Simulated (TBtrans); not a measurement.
# Conductance against thickness: layers of Fe in Al(100), on the host's sites

Runs of layers of Fe in Al(100), on the host's sites, by LDA in SIESTA and TBtrans, DZP basis; each point is a run of its own. The atoms stand where they were built, without relaxation.

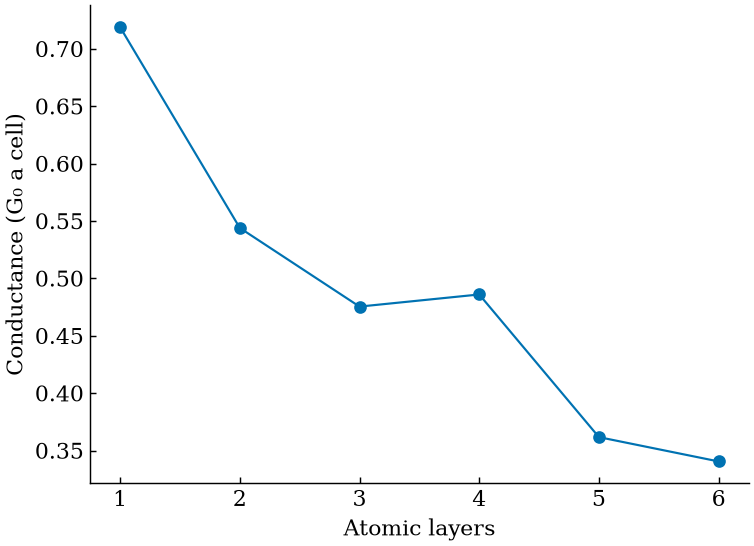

With one layer the conductance is 0.719 G₀ a cell, with six it is 0.341. In the plane the film is squeezed or stretched to the host's lattice.

| Atomic layers | Conductance (G₀ a cell) |
| --- | --- |
| 1 | 0.719 |
| 2 | 0.544 |
| 3 | 0.475 |
| 4 | 0.486 |
| 5 | 0.362 |
| 6 | 0.341 |

Values given without a source come from calculations.

Measured cost of this study's runs, whether or not they are used above (TBtrans, transmission, LDA, spin-polarised, k-mesh 10×10×2, basis DZP, transverse mesh 18×18), all on 4 MPI ranks of Arm Neoverse V1, shared host:

| formula | atoms | wall time |
| --- | --- | --- |
| Al13Fe | 14 | 96 s |
| Al6Fe | 14 | 95 s |
| Al13Fe3 | 16 | 1.7 min |
| Al3Fe | 16 | 98 s |
| Al13Fe5 | 18 | 1.8 min |
| Al2Fe | 18 | 1.8 min |

Each time is that of one step. Some steps read the files of earlier runs, which need not all be listed here.
